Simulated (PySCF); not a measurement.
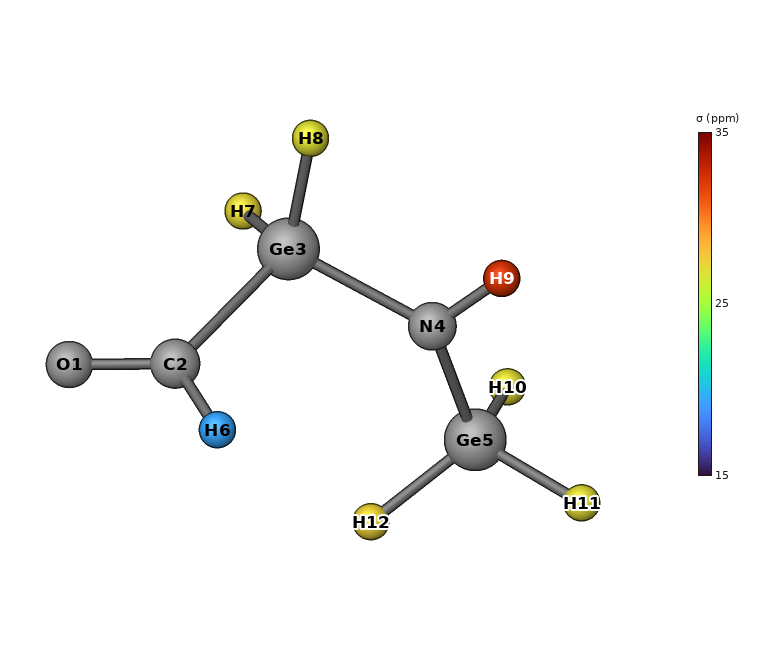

Atoms are coloured by their isotropic NMR shieldings (H only, the others grey). Geometry: an image of a reaction path computed with GFN2-xTB, not a minimum. Level of theory: GIAO PBE0/pcSseg-1 NMR shielding, non-relativistic, gas phase (PySCF 2.14.0).

Give the isotropic NMR shieldings of the H atoms atom by atom.

```
atom  σ (ppm)
  H6    19.37
  H7    27.17
  H8    26.94
  H9    32.31
 H10    26.99
 H11    27.02
 H12    27.46
```

The PBE0/pcSseg-1 NMR shielding run behind this (12 atoms in its input) took 15 s on one thread of AMD EPYC 9R14, with a peak memory of 0.8 GiB. The host was shared with other jobs, which can slow a run.
